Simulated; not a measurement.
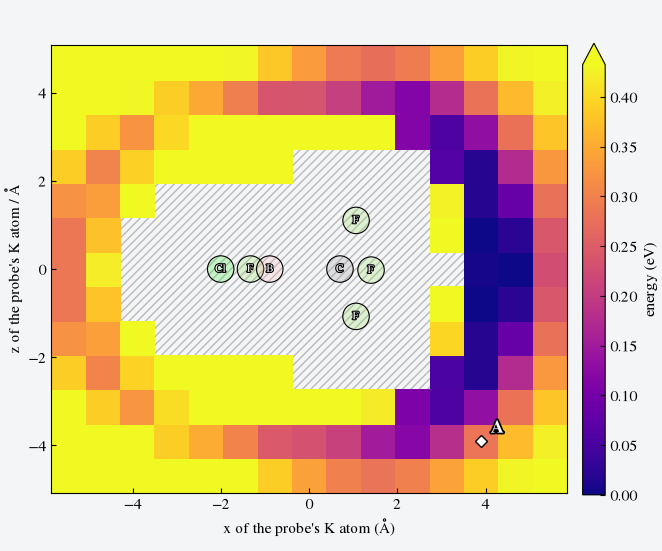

CBClF₄ (SMILES FB(Cl)C(F)(F)F) with the probe K+. The probe is moved over the plane through the molecule's long axis and the normal of its main plane. First axis: x of the probe's K atom. Second axis: z of the probe's K atom. Nothing is relaxed (molecule and probe rigid). The grid has 15 × 13 points. At 52 points there is no value (left out of the scan, as a rule where atoms come close). Points are written as (first, second). All energies are given in eV relative to the lowest grid point. Energies and slopes of some neighbouring points disagree (a jump in structure or state, or too coarse a mesh). Theory: RKS B3LYP-D4/def2-SVP.

The picture shows one coloured cell a grid point, labelled circles for the molecule's atoms, projected on the plane, one colour for all values above the top of the scale, hatched blanks where no value was computed, the point A.

### Is A at rest? If not, where is it pushed?

A, at (3.90 Å, −3.90 Å), is not a stationary point. The computed force is 0.21 eV/Å in the plane, pointing up and left in the picture (components −0.13 and 0.17 eV/Å).

Time and hardware: the run behind this (8 atoms in its input) needed 21 min of wall time on one thread of Arm Neoverse V2. The command was `dft run input.yaml --threads 1 --pin off --max-ram 2560MiB --backend cpu --events-out ev --progress --plain --runs-dir out`. The host was shared with other jobs. The program was a development build.
